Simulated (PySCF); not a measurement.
# C₅H₇B: core-level calculation

- system: C₅H₇B, SMILES C#CC(=C)BC
- method: delta-SCF UKS B3LYP, pcX-2 on the ionised atom, pcseg-1 elsewhere, spin-free X2C (PySCF 2.14.0)

Figures and captions count atoms from 1; the log counts them from 0 in places.

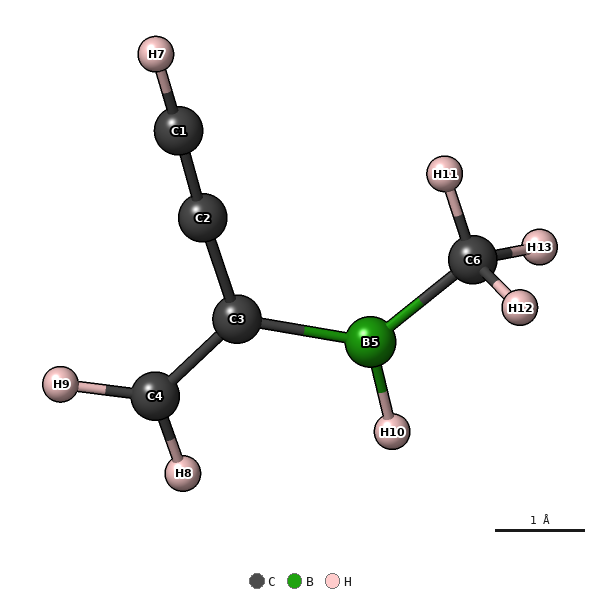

The input geometry (ball-and-stick view, seen at a tilt; atoms are numbered from 1 in the order of the input).

Input
```
{"job": {"kind": "xps", "xc": "B3LYP"}, "charge": 0, "multiplicity": 1}
C      1.652594     1.971501     0.150397
C      1.224106     0.835079     0.150230
C      0.658957    -0.478758     0.129872
C      1.437359    -1.572574     0.307424
B     -0.880375    -0.670445    -0.085941
C     -1.884326     0.501372    -0.286998
H      2.045825     2.971110     0.153303
H      0.991467    -2.570588     0.284304
H      2.516113    -1.504369     0.481977
H     -1.271114    -1.819694    -0.125794
H     -1.479157     1.500119    -0.070625
H     -2.176878     0.479351    -1.355808
H     -2.823704     0.342294     0.266607
```

The first line tells a small driver script what to run in PySCF; the rest is the geometry in Å.

Hardware: 1 CPU thread, shared host.

Command:
```bash
OMP_NUM_THREADS=1 python <driver script> task.json out
```

What the program printed
```
ground state, core basis on atom 0 (C), 150 functions
  cycle   1  E = -219.52234896  |g| = 4.46e-01
  cycle   2  E = -219.50785487  |g| = 4.90e-01
  cycle   3  E = -219.57315122  |g| = 1.16e-01
  cycle   4  E = -219.57672091  |g| = 3.95e-02
  cycle   5  E = -219.57712532  |g| = 1.18e-02
  cycle   6  E = -219.57715004  |g| = 5.91e-03
  cycle   7  E = -219.57715936  |g| = 1.55e-03
  cycle   8  E = -219.57715942  |g| = 1.88e-04
  E(ground) = -219.57706357 Eh
hole in C 1s of atom 0
  cycle   1  E = -208.33536634  |g| = 1.51e+00
  cycle   2  E = -207.15690318  |g| = 2.04e+00
[... 9 cycles left out ...]
  E(ion) = -208.91183446 Eh   <S^2> = 0.7813   hole on atom = 1.000   binding energy = 290.216 eV
ground state, core basis on atom 1 (C), 150 functions
[... 6 cycles left out ...]
  E(ground) = -219.57760382 Eh
hole in C 1s of atom 1
[... 11 cycles left out ...]
  E(ion) = -208.89022389 Eh   <S^2> = 0.7875   hole on atom = 1.000   binding energy = 290.818 eV
ground state, core basis on atom 2 (C), 150 functions
[... 5 cycles left out ...]
  E(ground) = -219.57442544 Eh
hole in C 1s of atom 2
[... 11 cycles left out ...]
  E(ion) = -208.88355092 Eh   <S^2> = 0.7772   hole on atom = 1.000   binding energy = 290.914 eV
ground state, core basis on atom 3 (C), 150 functions
[... 6 cycles left out ...]
  E(ground) = -219.57406800 Eh
hole in C 1s of atom 3
[... 11 cycles left out ...]
  E(ion) = -208.89443740 Eh   <S^2> = 0.7838   hole on atom = 1.000   binding energy = 290.608 eV
ground state, core basis on atom 4 (B), 150 functions
[... 6 cycles left out ...]
  E(ground) = -219.56702917 Eh
hole in B 1s of atom 4
[... 14 cycles left out ...]
  E(ion) = -212.37195734 Eh   <S^2> = 0.9249   hole on atom = 1.000   binding energy = 195.788 eV
ground state, core basis on atom 5 (C), 150 functions
[... 5 cycles left out ...]
  E(ground) = -219.57218970 Eh
hole in C 1s of atom 5
  cycle   1  E = -208.35819021  |g| = 1.51e+00
  cycle   2  E = -207.92478518  |g| = 1.64e+00
  cycle   3  E = -208.86434072  |g| = 3.06e-01
  cycle   4  E = -208.87926669  |g| = 2.28e-01
  cycle   5  E = -208.90956957  |g| = 3.87e-02
  cycle   6  E = -208.91019290  |g| = 1.89e-02
  cycle   7  E = -208.91036251  |g| = 7.06e-03
  cycle   8  E = -208.91038866  |g| = 2.24e-03
  cycle   9  E = -208.91039179  |g| = 6.17e-04
  cycle  10  E = -208.91039250  |g| = 2.94e-04
  E(ion) = -208.91027817 Eh   <S^2> = 0.7591   hole on atom = 1.000   binding energy = 290.125 eV
```

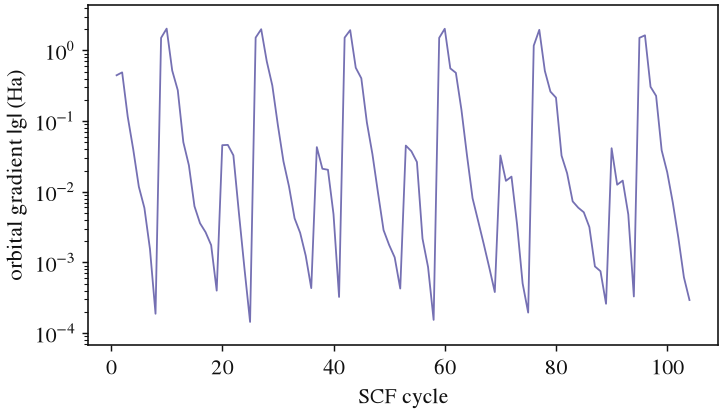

Convergence of the self-consistent field: orbital gradient |g| against the SCF cycle. All cycles printed in the log are drawn one after another.

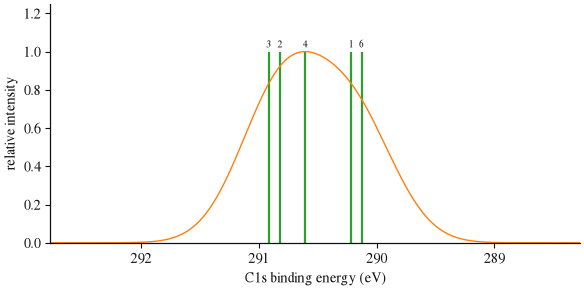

C1s binding energies by ΔSCF of the atoms computed, labelled by atom number, with a Gaussian envelope of 0.8 eV full width. They run from 290.13 eV (atom 6) to 290.91 eV (atom 3).

Key numbers

| quantity | value |
| --- | --- |
| outcome | converged |
| wall time | 51 s |
| peak memory | 0.6 GiB |

Remarks

The core-hole state is spin-contaminated.

Hardware used: one thread of Arm Neoverse V1. The machine was shared with other jobs.
